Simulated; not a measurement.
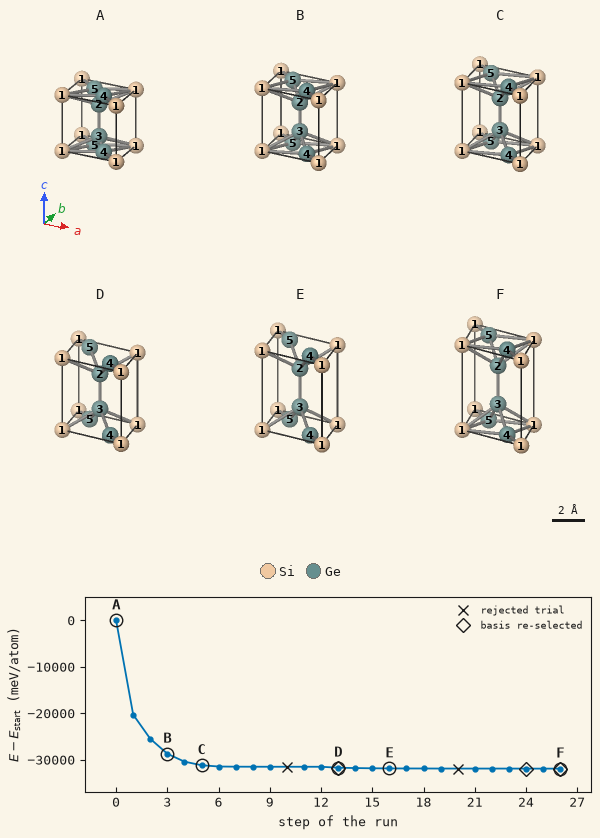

Frames of a relaxation of solid SiGe4 (a generated structure, set up in Cmmm) (coarse preliminary run), marked on the history of the run. A ball-and-stick model of the cell of the calculation, seen slightly off an axis.

Level of theory: DFT PBE, scalar-relativistic, plane waves, PAW. Settings: plane-wave cutoff 420 eV; k-point mesh 4 × 4 × 6; occupations gaussian; smearing width 0.1 eV; no spin polarisation; cell and atoms relaxed; force threshold 0.04 eV/Å; at most 70 steps.

Q: Describe the path.

A: The largest moves relative to the cell, 0.68 Å, are those of Ge4 and Ge5. Ge4 goes along [1 −1 0]. Si stays in place. The drawn cell changes as follows: a = b 4.498 → 5.619 Å (+24.9 %), c 3.655 → 5.541 Å (+51.6 %), γ 114.5° → 130.2°; the volume changes by +98.6 %. Near-neighbour distances that change, for instance: Ge4–Ge5 2.002 → 4.055 Å, Ge2–Ge3 1.571 → 3.030 Å, Ge2–Ge4 1.272 → 2.531 Å, Si1–Ge4 2.631 → 3.116 Å. Near contacts open: Ge2–Ge3 (1.57 → 3.03 Å). Bond angles that change, for instance: Ge2–Si1–Ge2 144.2° → 114.7°, Si1–Ge3–Si1 144.2° → 114.7°, Si1–Ge3–Ge2 107.9° → 122.6°. The space group stays Cmmm (No. 65). After 21 accepted moves (26 points after the start) the energy has fallen by 31880 meV per atom. The largest force component goes from 210 to 0.034 eV/Å. Pressure: 631.99 GPa at the start and 0.12 GPa at the end. The line search rejected the trial steps at points 10, 20 of the run, counted from 0. The SCF was repeated 3 times at an unchanged geometry on a basis and grid sized afresh for the cell, which shifted the energy by 202 meV per atom at most. Cost: 2.5 min on 1 thread of Arm Neoverse V2 (shared host), peak memory 0.5 GiB. Energy changes below include the shifts from bases selected anew. From step 0 to 3: Ge atoms move most (0.45 Å), volume +24.8 %, energy −28682 meV per atom. From step 3 to 5: Ge atoms move most (0.26 Å), volume +16.8 %, energy −2469 meV per atom. From step 5 to 13: Ge atoms move most (0.23 Å), volume +11.3 %, energy −531 meV per atom. From step 13 to 16: Ge atoms move most (0.11 Å), volume +14.6 %, energy −153 meV per atom. From step 16 to 26: Ge atoms move most (0.32 Å), volume +6.8 %, energy −44.6 meV per atom.

```csv
step,"E − E(0), meV/atom","largest force component, eV/Å","pressure, GPa","volume, Å³/atom",note
0,0.00,211.9966,631.99,13.457,
1,-20271.05,77.8492,298.21,14.092,
2,-25463.82,42.9685,175.23,15.448,
3,-28682.15,21.7602,97.44,16.796,
4,-30378.35,10.1609,51.44,18.237,
5,-31151.43,4.0104,25.54,19.625,
6,-31424.89,1.3396,10.03,20.897,
7,-31463.16,0.1729,-2.04,22.167,
8,-31471.36,0.2291,-0.91,22.010,
9,-31478.12,0.1871,-0.34,21.898,
10,-31464.33,0.9681,1.04,21.745,rejected
11,-31480.27,0.1402,-0.10,21.848,
12,-31480.87,0.0109,0.12,21.840,
13,-31682.39,0.0319,9.29,21.840,"same geometry, new basis"
14,-31757.75,0.1666,5.62,22.934,
15,-31809.55,0.1069,2.67,24.096,
16,-31835.89,0.1225,0.94,25.023,
17,-31846.98,0.1006,-0.13,25.727,
18,-31851.15,0.1963,0.07,25.783,
19,-31864.81,0.0819,0.94,25.698,
20,-31857.56,0.6748,0.99,26.250,rejected
21,-31868.20,0.0765,0.35,26.043,
22,-31868.80,0.1123,-0.14,26.418,
23,-31869.02,0.0035,-0.02,26.320,
24,-31878.66,0.0069,0.61,26.320,"same geometry, new basis"
25,-31880.43,0.0342,0.13,26.731,
26,-31880.49,0.0343,0.12,26.731,"same geometry, new basis"
```
